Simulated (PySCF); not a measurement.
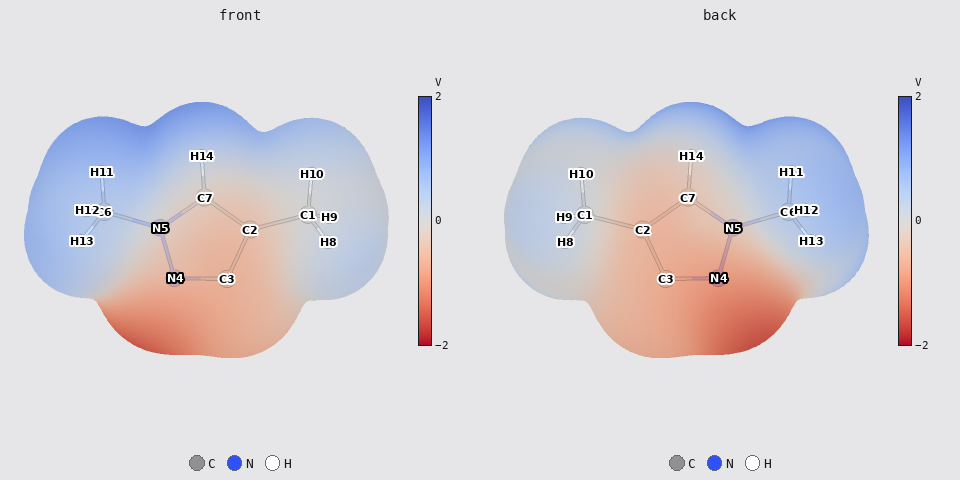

The picture shows: C5H7N2 (SMILES Cc1[c]nn(C)c1) (doublet). The electrostatic potential painted on the density surface at 0.001 e/bohr³, seen from the front and from behind; red is negative and blue positive.

Geometry: GFN2-xTB.

Level of theory: UKS B3LYP, pcH-1 on C H N, non-relativistic, mean-field spin-orbit, GIAO in PySCF 2.14.0, density-fitted response routines.

Input

```
{"job": {"kind": "epr", "basis": "pcH-1"}, "charge": 0, "multiplicity": 2}
C     -2.546850    -0.087927     0.055075
C     -1.114025     0.268187    -0.112062
C     -0.541491     1.433112    -0.634563
N      0.754951     1.422481    -0.636500
N      1.106426     0.239898    -0.112609
C      2.482778    -0.131182     0.038894
C      0.006351    -0.480378     0.211281
H     -3.062684     0.670772     0.641697
H     -3.039365    -0.155829    -0.914330
H     -2.638035    -1.046059     0.561340
H      2.543089    -1.051064     0.617812
H      2.947655    -0.285515    -0.937557
H      3.022055     0.663175     0.556621
H      0.078466    -1.460145     0.642734
```

Launched as:

```sh
OMP_NUM_THREADS=1 python probes_run.py task.json out
```

Where is the surface potential most negative and most positive?

The most negative region (about −1.6 V) lies over N4, the most positive (about +1.2 V) over H11 and H14. N4 is the likeliest acceptor of a hydrogen bond.

The PySCF run behind this (14 atoms in its input) needed 50 s (wall time) on one thread of Arm Neoverse V1, with a peak memory of 0.89 GiB. The host was shared, so the time is rough.
